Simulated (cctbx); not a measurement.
# What bonding does to the structure factors of CsCdF₃

CsCdF₃ (space group Pm3̄m, No. 221); a = 4.526 Å. Static structure factors of the conventional cell, from a PBE density from GPAW (a 550 eV cutoff and 4 × 4 × 4 k-points), are set against those of free spherical atoms at the same places. The geometry is the one relaxed with PBE.

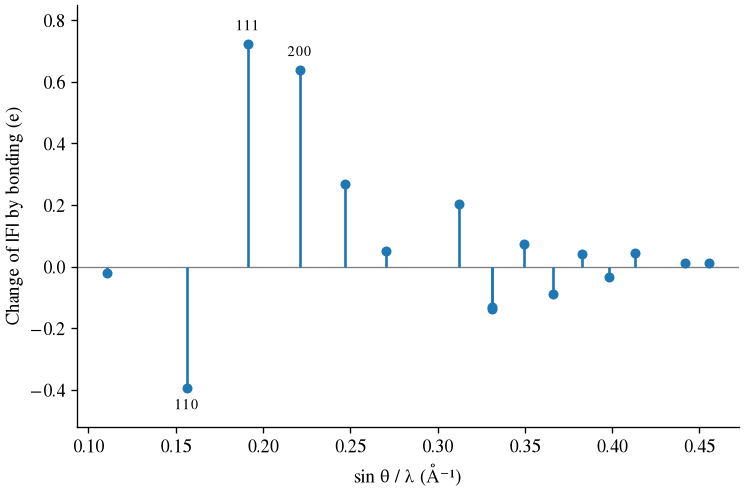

Among the reflections shown the largest change is on 111: |F| goes from 25.52 to 26.24 e, a change of +2.8 %. Past 0.31 Å⁻¹ no reflection shown changes by more than 0.21 e. The outer electrons, which bonding moves, are spread out in space, so they scatter to low angles; the compact cores rule the rest.

| reflection | d (Å) | free atoms (e) | crystal (e) | change (e) |
| --- | --- | --- | --- | --- |
| 100 | 4.526 | 2.42 | 2.40 | −0.022 |
| 110 | 3.200 | 81.02 | 80.62 | −0.394 |
| 111 | 2.613 | 25.52 | 26.24 | 0.723 |
| 200 | 2.263 | 99.08 | 99.72 | 0.639 |
| 210 | 2.024 | 1.06 | 1.32 | 0.267 |
| 211 | 1.848 | 68.84 | 68.89 | 0.050 |
| 220 | 1.600 | 84.37 | 84.58 | 0.204 |
| 221 | 1.509 | 0.14 | 0.01 | −0.136 |

Values given without a source come from calculations.

Measured cost of this study's runs, whether or not they are used above (CsCdF3), on shared hosts:

| program | run | level | atoms | k-mesh | cutoff | hardware | wall time |
| --- | --- | --- | --- | --- | --- | --- | --- |
| GPAW | SCF and density | PBE | 5 | 4×4×4 | 550 eV | 4 MPI ranks of Arm Neoverse V2 | 6 s |
| cctbx | structure factors | – | – | – | – | 1 thread of Arm Neoverse V2 | 0.22 s |

Each time is that of one step. Some steps read the files of earlier runs, which need not all be listed here.
